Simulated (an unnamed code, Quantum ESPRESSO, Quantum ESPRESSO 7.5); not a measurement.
**Evanescent states of KZnF3, cubic perovskite type, lattice constant set to 3.946 Å**

Aim: how fast states decay in the gap of KZnF3, cubic perovskite type, lattice constant set to 3.946 Å.

Method: plane-wave DFT, LDA, GBRV ultrasoft pseudopotentials (cross-check by the unnamed code with PAW datasets), in Quantum ESPRESSO 7.5.

## (1) The starting structure

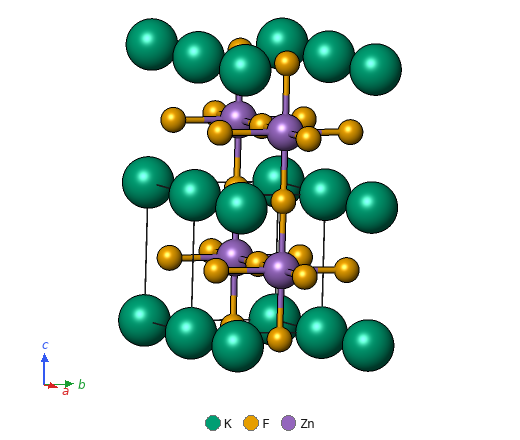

The cell as given, from the side, with the c axis up (potassium teal, fluorine orange, zinc purple). 2×1×2 cells are drawn. Some periodic images of atoms are drawn too.

## (2) SCF with pw.x

pwcond needs a cell whose third axis lies along the current and stands perpendicular to the other two.

File scf.in:

```
&control
  prefix = 'scf'
  outdir = './out'
  pseudo_dir = './pseudo'
  calculation = 'scf'
  tprnfor = .true.
/
&system
  ibrav = 0
  nat = 5
  ntyp = 3
  ecutwfc = 40
  ecutrho = 200
  occupations = 'fixed'
  nbnd = 29
/
&electrons
  conv_thr = 1e-09
  mixing_beta = 0.6
  electron_maxstep = 120
/
ATOMIC_SPECIES
  K   39.0983  k_lda_v1.4.uspp.F.UPF
  F   18.9984  f_lda_v1.4.uspp.F.UPF
  Zn  65.3800  zn_lda_v1.uspp.F.UPF
CELL_PARAMETERS angstrom
  3.94600000000000 0.00000000000000 0.00000000000000
  0.00000000000000 3.94600000000000 0.00000000000000
  0.00000000000000 0.00000000000000 3.94600000000000
ATOMIC_POSITIONS crystal
  K   0.000000000000 0.000000000000 0.000000000000
  F   0.500000000000 0.500000000000 0.000000000000
  Zn  0.500000000000 0.500000000000 0.500000000000
  F   0.500000000000 0.000000000000 0.500000000000
  F   0.000000000000 0.500000000000 0.500000000000
K_POINTS automatic
  6 6 6 0 0 0
```

Launch:

```bash
$ OMP_NUM_THREADS=1 mpirun -n 2 pw.x -nk 2 -in scf.in > scf.out
```

Output:

```text
Program PWSCF v.7.5 starts
[citation notice left out]

     Parallel version (MPI & OpenMP), running on       2 processor cores
     Number of MPI processes:                 2
     Threads/MPI process:                     1

     MPI processes distributed on     1 nodes
[...]
Current dimensions of program PWSCF are:
     Max number of different atomic species (ntypx) = 10
     Max number of k-points (npk) =  40000
     Max angular momentum in pseudopotentials (lmaxx) =  4
     Message from routine setup:
     using ibrav=0 with symmetry is DISCOURAGED, use correct ibrav instead

     K-points division:     npool     =       2
     Subspace diagonalization in iterative solution of the eigenvalue problem:
     a serial algorithm will be used

     G-vector sticks info
     --------------------
     sticks:   dense  smooth     PW     G-vecs:    dense   smooth      PW
     Sum         885     709    221                19837    14147    2517

     Using Slab Decomposition

     bravais-lattice index     =            0
     lattice parameter (alat)  =       7.4569  a.u.
     unit-cell volume          =     414.6368 (a.u.)^3
     number of atoms/cell      =            5
     number of atomic types    =            3
     number of electrons       =        50.00
     number of Kohn-Sham states=           29
     kinetic-energy cutoff     =      40.0000  Ry
     charge density cutoff     =     200.0000  Ry
     scf convergence threshold =      1.0E-09
     mixing beta               =       0.6000
     number of iterations used =            8  plain     mixing
     Exchange-correlation= SLA  PZ   NOGX NOGC
                           (   1   1   0   0   0   0   0)

     celldm(1)=   7.456859  celldm(2)=   0.000000  celldm(3)=   0.000000
     celldm(4)=   0.000000  celldm(5)=   0.000000  celldm(6)=   0.000000

     crystal axes: (cart. coord. in units of alat)
               a(1) = (   1.000000   0.000000   0.000000 )
               a(2) = (   0.000000   1.000000   0.000000 )
               a(3) = (   0.000000   0.000000   1.000000 )

     reciprocal axes: (cart. coord. in units 2 pi/alat)
               b(1) = (  1.000000  0.000000  0.000000 )
               b(2) = (  0.000000  1.000000  0.000000 )
               b(3) = (  0.000000  0.000000  1.000000 )

     PseudoPot. # 1 for K  read from file:
     ./pseudo/k_lda_v1.4.uspp.F.UPF
     Pseudo is Ultrasoft + core correction, Zval =  9.0
     Generated by new atomic code, or converted to UPF format
     Using radial grid of  841 points,  6 beta functions with:
                l(1) =   0
                l(2) =   0
                l(3) =   1
                l(4) =   1
                l(5) =   2
                l(6) =   2
     Q(r) pseudized with  6 coefficients,  rinner =    1.500   1.500   1.500
                                                       1.500   1.500

     PseudoPot. # 2 for F  read from file:
     ./pseudo/f_lda_v1.4.uspp.F.UPF
     Pseudo is Ultrasoft, Zval =  7.0
     Generated by new atomic code, or converted to UPF format
     Using radial grid of  799 points,  4 beta functions with:
                l(1) =   0
                l(2) =   0
                l(3) =   1
                l(4) =   1
     Q(r) pseudized with  8 coefficients,  rinner =    0.950   0.950   0.950

     PseudoPot. # 3 for Zn read from file:
     ./pseudo/zn_lda_v1.uspp.F.UPF
     Pseudo is Ultrasoft, Zval = 20.0
     Generated by new atomic code, or converted to UPF format
     Using radial grid of  943 points,  6 beta functions with:
                l(1) =   0
                l(2) =   0
                l(3) =   1
                l(4) =   1
                l(5) =   2
                l(6) =   2
     Q(r) pseudized with  8 coefficients,  rinner =    1.100   1.100   1.100
                                                       1.100   1.100

     atomic species   valence    mass     pseudopotential
     K                 9.00    39.09830     K ( 1.00)
     F                 7.00    18.99840     F ( 1.00)
     Zn               20.00    65.38000     Zn( 1.00)

     48 Sym. Ops., with inversion, found

   Cartesian axes

     site n.     atom                  positions (alat units)
         1        K      tau(   1) = (   0.0000000   0.0000000   0.0000000  )
         2        F      tau(   2) = (   0.5000000   0.5000000   0.0000000  )
         3        Zn     tau(   3) = (   0.5000000   0.5000000   0.5000000  )
         4        F      tau(   4) = (   0.5000000   0.0000000   0.5000000  )
         5        F      tau(   5) = (   0.0000000   0.5000000   0.5000000  )

     number of k points=    20
                       cart. coord. in units 2pi/alat
        k(    1) = (   0.0000000   0.0000000   0.0000000), wk =   0.0092593
        k(    2) = (   0.0000000   0.0000000   0.1666667), wk =   0.0555556
        k(    3) = (   0.0000000   0.0000000   0.3333333), wk =   0.0555556
        k(    4) = (   0.0000000   0.0000000  -0.5000000), wk =   0.0277778
        k(    5) = (   0.0000000   0.1666667   0.1666667), wk =   0.1111111
        k(    6) = (   0.0000000   0.1666667   0.3333333), wk =   0.2222222
        k(    7) = (   0.0000000   0.1666667  -0.5000000), wk =   0.1111111
        k(    8) = (   0.0000000   0.3333333   0.3333333), wk =   0.1111111
        k(    9) = (   0.0000000   0.3333333  -0.5000000), wk =   0.1111111
        k(   10) = (   0.0000000  -0.5000000  -0.5000000), wk =   0.0277778
[...]
k(   20) = (  -0.5000000  -0.5000000  -0.5000000), wk =   0.0092593

     Dense  grid:    19837 G-vectors     FFT dimensions: (  36,  36,  36)

     Smooth grid:    14147 G-vectors     FFT dimensions: (  32,  32,  32)

     Estimated max dynamical RAM per process >      55.64 MB

     Estimated total dynamical RAM >     106.44 MB

     Initial potential from superposition of free atoms

     starting charge      49.4971, renormalised to      50.0000
     Starting wfcs are   33 randomized atomic wfcs

     total cpu time spent up to now is        1.1 secs

     per-process dynamical memory:    48.4 Mb

     Self-consistent Calculation

     iteration #  1     ecut=    40.00 Ry     beta= 0.60
     Davidson diagonalization with overlap
     ethr =  1.00E-02,  avg # of iterations =  6.1

     total cpu time spent up to now is        1.5 secs

     total energy              =    -664.01065526 Ry
     estimated scf accuracy    <       0.66405270 Ry

     iteration #  2     ecut=    40.00 Ry     beta= 0.60
[...]
total energy              =    -664.25779754 Ry
     estimated scf accuracy    <       0.53448270 Ry

     iteration #  3     ecut=    40.00 Ry     beta= 0.60
[...]
total energy              =    -664.34633153 Ry
     estimated scf accuracy    <       0.00624209 Ry

     iteration #  4     ecut=    40.00 Ry     beta= 0.60
[...]
total energy              =    -664.34923094 Ry
     estimated scf accuracy    <       0.00288206 Ry

     iteration #  5     ecut=    40.00 Ry     beta= 0.60
[...]
total energy              =    -664.34959147 Ry
     estimated scf accuracy    <       0.00014585 Ry

     iteration #  6     ecut=    40.00 Ry     beta= 0.60
[...]
total energy              =    -664.34964065 Ry
     estimated scf accuracy    <       0.00006163 Ry

     iteration #  7     ecut=    40.00 Ry     beta= 0.60
[...]
total energy              =    -664.34965421 Ry
     estimated scf accuracy    <       0.00000005 Ry

     iteration #  8     ecut=    40.00 Ry     beta= 0.60
[...]
total energy              =    -664.34965444 Ry
     estimated scf accuracy    <       0.00000002 Ry

     iteration #  9     ecut=    40.00 Ry     beta= 0.60
[...]
End of self-consistent calculation

          k = 0.0000 0.0000 0.0000 (  1791 PWs)   bands (ev):

  -116.0108 -70.6943 -70.6943 -70.6943 -21.2395 -16.2311 -15.4470 -15.4470
    -4.9428  -4.9428  -4.9428   0.8156   0.8156   0.8156   1.9223   1.9223
     1.9223   2.3516   2.3516   3.0917   3.0917   3.0917   3.3709   3.3709
     3.3709   9.4462  13.7747  13.7747  14.8908

          k = 0.0000 0.0000 0.1667 (  1779 PWs)   bands (ev):

  -116.0108 -70.6944 -70.6943 -70.6943 -21.2295 -16.1947 -15.4851 -15.4444
    -4.9337  -4.9242  -4.9242   0.3372   0.8303   0.8303   1.7702   1.7702
     1.9238   2.3518   2.4558   3.0210   3.1495   3.1495   3.4099   3.4099
     3.4689  10.0176  14.0324  14.0501  15.1805

          k = 0.0000 0.0000 0.3333 (  1783 PWs)   bands (ev):

  -116.0108 -70.6945 -70.6943 -70.6943 -21.2093 -16.1102 -15.5730 -15.4393
    -4.9159  -4.8872  -4.8872  -0.3238   0.8801   0.8801   1.4920   1.4920
     1.9269   2.2950   2.3521   2.8848   3.1553   3.1553   3.5521   3.5521
     3.7768  11.3754  14.1982  14.5762  16.2376

          k = 0.0000 0.0000-0.5000 (  1800 PWs)   bands (ev):

  -116.0108 -70.6945 -70.6943 -70.6943 -21.1992 -16.0574 -15.6273 -15.4367
    -4.9074  -4.8687  -4.8687  -0.5883   0.9285   0.9285   1.3430   1.3430
     1.9285   2.1742   2.3524   2.8189   3.1396   3.1396   3.6287   3.6287
     3.9201  12.4476  13.7464  14.8666  16.5339

          k = 0.0000 0.1667 0.1667 (  1773 PWs)   bands (ev):

  -116.0108 -70.6944 -70.6944 -70.6943 -21.2203 -16.1558 -15.5004 -15.4629
    -4.9595  -4.9062  -4.8944   0.2630   0.4157   0.8488   1.5219   1.7094
     1.8362   2.4463   2.6239   3.0409   3.1589   3.1845   3.2393   3.4122
     3.9110  10.4976  14.2534  14.3714  15.3984

          k = 0.0000 0.1667 0.3333 (  1781 PWs)   bands (ev):

  -116.0108 -70.6945 -70.6944 -70.6943 -21.2017 -16.0639 -15.5787 -15.4660
    -4.9576  -4.8897  -4.8703  -0.3644   0.3833   0.9086   1.1591   1.4669
     1.8013   2.4505   2.5972   3.0285   3.0717   3.2694   3.4621   3.5250
     4.3201  11.7069  14.4915  14.8517  16.2579

[...]
highest occupied, lowest unoccupied level (ev):     5.6183    9.4462

!    total energy              =    -664.34965445 Ry
     estimated scf accuracy    <          9.0E-10 Ry

     The total energy is the sum of the following terms:
     one-electron contribution =    -536.86671713 Ry
     hartree contribution      =     291.77375845 Ry
     xc contribution           =     -78.28776050 Ry
     ewald contribution        =    -340.96893527 Ry

     convergence has been achieved in   9 iterations

     Forces acting on atoms (cartesian axes, Ry/au):

     atom    1 type  1   force =     0.00000000    0.00000000    0.00000000
     atom    2 type  2   force =     0.00000000    0.00000000    0.00000000
     atom    3 type  3   force =     0.00000000    0.00000000    0.00000000
     atom    4 type  2   force =     0.00000000    0.00000000    0.00000000
     atom    5 type  2   force =     0.00000000    0.00000000    0.00000000

     Total force =     0.000000     Total SCF correction =     0.000000

[...]
=------------------------------------------------------------------------------=
   JOB DONE.
=------------------------------------------------------------------------------=
```

Wall time 7.8 s (2 MPI ranks of Intel Xeon 6975P-C (Granite Rapids), shared host); peak memory 0.21 GiB.

Read from the output:

| Property | Result |
| --- | --- |
| free energy | -9038.9375 eV |
| valence top, on the run's zero | 5.618 eV |
| conduction bottom, on the run's zero | 9.446 eV |
| gap by band count | 3.828 eV |

The program's own clock; routines nest. Time by routine:

| routine | wall time (s) | calls |
| --- | --- | --- |
| PWSCF | 7.05 | 1 |
| electrons | 5.87 | 1 |
| c_bands | 4.43 | 9 |
| cegterg | 4.02 | 90 |
| h_psi | 2.66 | 479 |
| vloc_psi | 2.11 | 479 |
| fftw | 1.98 | 18522 |
| sum_band | 1.02 | 9 |
| init_run | 0.94 | 1 |
| hinit0 | 0.41 | 1 |
| calbec | 0.41 | 609 |
| newd | 0.4 | 10 |
| cdiaghg | 0.31 | 469 |
| h_psi:calbec | 0.3 | 479 |

The run needed 9 iterations to bring the estimated error under 1e-09 Ry.

(Continued in part 2 of 4.)

[Logs are printed without paths, hosts, clocks, repeated set-up lines and the standing remarks that a program may print on its own settings, such as how far it seeks lower states.]

[Hosts, paths, dates, database ids (printed as entryN), source tags and the programs' standing remarks are cut or masked in the printed files.]

[Maps of the electrostatic potential energy from the unnamed code leave out the sawtooth potential of an applied field or a dipole correction, so their vacuum need not be flat; planar profiles and work functions include it.]
